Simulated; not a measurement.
# antimonene, 1 layers: electron bands

Antimonene, 1 layers, with a = 4.120 Å in the plane. The bands below were taken from a PBE calculation with spin–orbit coupling by the program (a plane-wave cutoff of 420 eV and 12 × 12 × 1 k-points). Zero is the top of the valence band.

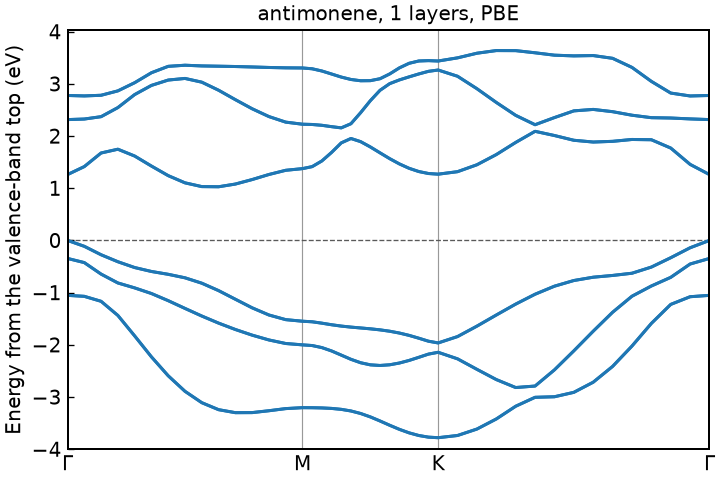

## Exercises

1. Where on the path does the valence band peak?
2. Where does the lowest empty state lie?
3. Is the gap on this path direct, and how large is it?

## Answers

1. At Γ.
2. Between M and Γ (about 36 % of the way from M).
3. Indirect, 1.03 eV; the smallest vertical gap is 1.26 eV.

Gaps from PBE tend to fall short of measured ones, often by a third or more.

The run (SCF and bands, PBE, spin-orbit, Sb, 2 atoms, k-mesh 12×12×1, cutoff 420 eV) took 2.9 min on 2 threads of Arm Neoverse N1, shared host.
